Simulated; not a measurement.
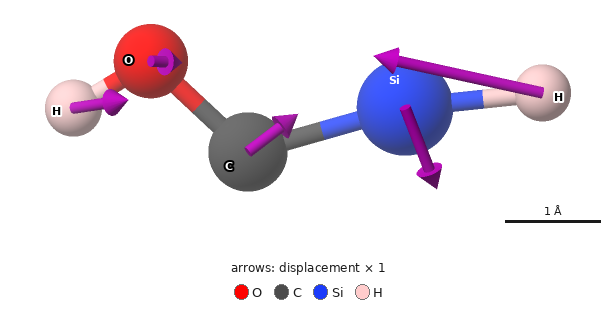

A relaxation of CH2OSi. The starting structure is drawn; purple arrows show the displacements, at their true length. The two geometries are superimposed by the best rigid fit.

The picture is a ball-and-stick view, seen face on.

Computed with RKS PBE0-D4/def2-TZVP.

The input:
```yaml
crystal:
  periodic: [false, false, false]
  atoms:
    - {symbol: O, position_ang: [-1.329030, -0.613520, 0.163510]}
    - {symbol: C, position_ang: [0.006150, -0.575140, -0.258620]}
    - {symbol: Si, position_ang: [0.989790, 0.802520, 0.050450]}
    - {symbol: H, position_ang: [-1.676330, -1.443430, -0.177470]}
    - {symbol: H, position_ang: [2.009410, 1.829570, 0.222140]}
basis:
  gaussian: {orbitals: def2-TZVP}
hamiltonian: {xc: pbe0, dispersion: d4}
relax: {f_tol: 0.005, max_steps: 200}
```

Run as
```bash
dft run in.yaml --threads 2 --pin off --events-out ev --progress --plain --max-ram 4352MiB
```

**What happened in the run?**

The largest move after the best rigid fit is that of H5, 1.86 Å. By element the largest moves are H 1.86 Å, Si 1.02 Å, C 0.68 Å, O 0.44 Å. Among the contacts that change: C2–H5 3.167 → 1.203 Å, Si3–H5 1.457 → 1.773 Å, O1–C2 1.401 → 1.332 Å, C2–Si3 1.721 → 1.673 Å. Among the angles between lasting bonds that change: C2–Si3–H5 170.2° → 40.7°, O1–C2–Si3 120.8° → 170.2°, C2–O1–H4 105.1° → 110.1°. After 20 accepted moves (22 points after the start) the energy has fallen by 247.2 kJ/mol. The largest force component goes from 1.9 to 0.002 eV/Å. The line search rejected the trial steps at points 15, 19 of the run. The run took 26 s on 2 threads of AMD EPYC 7B13 (shared host).
